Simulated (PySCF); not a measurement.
## C₃H₁₀BN: NMR shielding calculation

C₃H₁₀BN, SMILES [BH3-][NH2+]C1CC1, computed with GIAO WP04/pcSseg-1 NMR shielding, non-relativistic, gas phase (PySCF 2.14.0).

The geometry comes from this level: PBE0-D3(BJ)/def2-SVP. Figures and captions count atoms from 1; the log counts them from 0 in places.

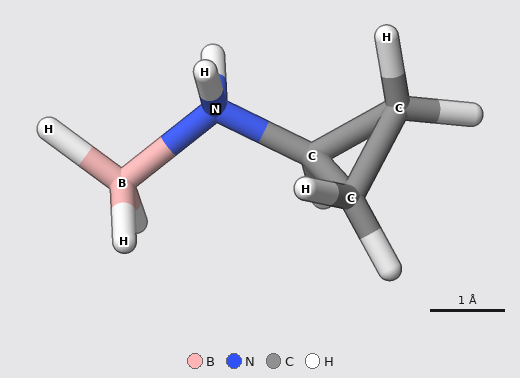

Fig. 1: The structure as given in the input (stick view, seen at a tilt). Bond lengths as drawn: B–H 1.22 to 1.23 Å, B–N 1.63 Å, C–C 1.49 to 1.51 Å, C–H 1.09 Å, C–N 1.45 Å and H–N 1.02 Å.

**Input**
```
{"job": {"kind": "nmr", "xc": "WP04", "basis": "pcSseg-1", "pop": false}, "charge": 0, "multiplicity": 1}
B     -2.067688    -0.174519     0.105449
N     -0.690697     0.632626    -0.228945
C      0.475233    -0.201682    -0.469003
C      1.286050    -0.648640     0.693304
C      1.855087     0.347114    -0.282242
H     -2.916731     0.697826     0.253713
H     -2.275665    -0.884917    -0.872011
H     -1.847430    -0.811544     1.127346
H     -0.863021     1.219407    -1.047951
H     -0.507142     1.277931     0.541602
H      0.284962    -0.913020    -1.276439
H      1.661583    -1.674212     0.691152
H      0.986436    -0.288374     1.681808
H      2.636033     0.024565    -0.975530
H      1.956074     1.385378     0.049753
```

The first line tells a small driver script what to run in PySCF; the rest is the geometry in Å.

Hardware: 1 CPU thread, shared host.

Launch command:
```bash
OMP_NUM_THREADS=1 python <driver script> task.json out
```

**What the program printed**
```
coarse grid: 11608 points
cycle   1  E = -205.0119271518  dE =  3.509e-01  |g| = 5.680e-01  |ddm| = 3.242e+00
cycle   2  E = -205.0014571460  dE =  1.047e-02  |g| = 6.239e-01  |ddm| = 1.129e+00
cycle   3  E = -205.1077085995  dE = -1.063e-01  |g| = 6.910e-02  |ddm| = 5.880e-01
cycle   4  E = -205.1087895334  dE = -1.081e-03  |g| = 2.508e-02  |ddm| = 8.741e-02
cycle   5  E = -205.1089329056  dE = -1.434e-04  |g| = 6.380e-03  |ddm| = 2.007e-02
cycle   6  E = -205.1089393620  dE = -6.456e-06  |g| = 2.848e-03  |ddm| = 5.918e-03
final grid: 109544 points
cycle   7  E = -205.1490388649  dE = -7.544e-05  |g| = 8.251e-03  |ddm| = 3.682e-02
cycle   8  E = -205.1490278612  dE =  1.100e-05  |g| = 1.064e-02  |ddm| = 1.466e-02
cycle   9  E = -205.1490564895  dE = -2.863e-05  |g| = 3.839e-04  |ddm| = 8.252e-03
cycle  10  E = -205.1490565123  dE = -2.272e-08  |g| = 2.309e-04  |ddm| = 5.207e-04
cycle  11  E = -205.1490565234  dE = -1.109e-08  |g| = 7.029e-05  |ddm| = 2.019e-04
cycle  12  E = -205.1490565243  dE = -9.562e-10  |g| = 1.414e-05  |ddm| = 5.709e-05
```

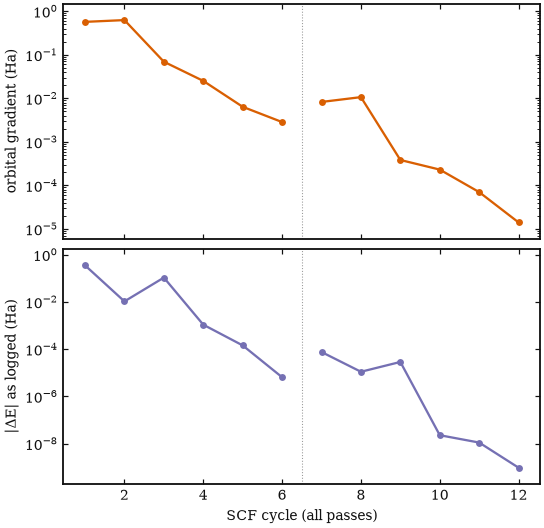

Fig. 2: Convergence of the self-consistent field: orbital gradient and size of the energy change against the SCF cycle. The dotted line marks the change from a coarse to the final integration grid. The first 6 cycles use a coarse grid, the final grid takes over at cycle 7, and the field converges after 12 cycles in all.

```
converged SCF energy = -205.1490565243

GIAO shielding tensors (ppm)
atom      isotropic    diamagn.    paramagn.     s11        s22        s33       span
  0 B      114.449     187.990     -73.541    101.241    103.113    138.993     37.752
  1 N      180.730     320.812    -140.081    151.949    186.024    204.218     52.269
  2 C      138.705     248.917    -110.212     99.885    119.270    196.960     97.075
  3 C      163.465     252.809     -89.345    130.730    159.964    199.699     68.969
  4 C      163.400     256.397     -92.997    132.462    157.969    199.768     67.306
  5 H       29.972      29.739       0.233     27.298     28.124     34.493      7.196
  6 H       29.947      30.613      -0.666     27.382     28.122     34.336      6.954
  7 H       29.879      31.147      -1.268     26.776     28.518     34.344      7.568
  8 H       28.231      31.709      -3.478     21.526     26.131     37.036     15.510
  9 H       29.968      33.914      -3.946     23.783     28.658     37.463     13.680
 10 H       29.349      32.075      -2.726     23.639     28.252     36.155     12.516
 11 H       30.627      30.182       0.445     25.706     26.609     39.564     13.858
 12 H       30.962      31.923      -0.961     26.516     28.403     37.966     11.450
 13 H       30.881      29.927       0.954     25.607     27.057     39.979     14.372
 14 H       31.305      31.861      -0.556     26.203     29.179     38.532     12.328
```

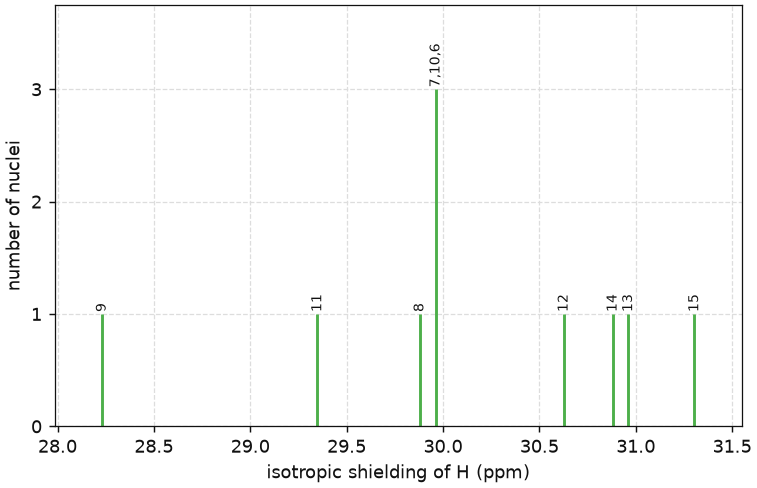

Fig. 3: Isotropic shieldings of the hydrogen nuclei in this fixed geometry, labelled by atom number; shielding grows to the right, so chemical shift grows to the left. The least shielded is H9 (28.2 ppm), the most shielded H15 (31.3 ppm).

**Summary**

- outcome: converged
- total energy: −205.149057 hartree
- HOMO: −8.71 eV
- LUMO: −0.92 eV
- dipole moment: 5.60 D
- isotropic shielding, B: 114.4 ppm
- isotropic shielding, N: 180.7 ppm
- isotropic shielding, C: 138.7 to 163.5 ppm
- isotropic shielding, H: 28.2 to 31.3 ppm
- wall time: 10 s
- peak memory: 0.72 GiB

Hardware: one thread of Arm Neoverse V2. The machine was shared with other jobs.
